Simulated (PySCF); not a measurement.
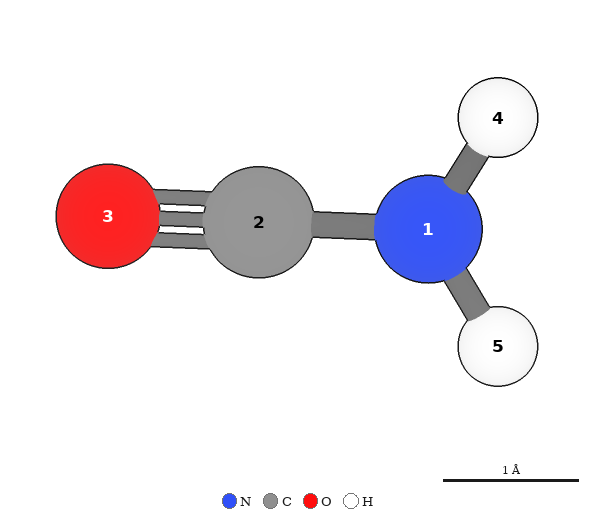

The view is orthographic, and the bar gives the scale. State: charge +1, singlet. The computed structure is the end point of a PBE0-D3(BJ)/def2-SVP optimisation. No frequency run is at hand to confirm it as a minimum.

Write Cartesian coordinates in Å in the frame of the picture: x to the right, y up, z towards the viewer, origin at the mean of the atomic positions.

```xyz
5
CH2NO
N    0.52  -0.02   0.07
C   -0.74   0.03  -0.10
O   -1.85   0.07  -0.25
H    1.04   0.81   0.39
H    1.04  -0.89  -0.12
```

Time and hardware: the PBE0-D3(BJ)/def2-SVP geometry optimisation behind this (5 atoms in its input) took 6 s of wall time on one thread (processor not recorded).
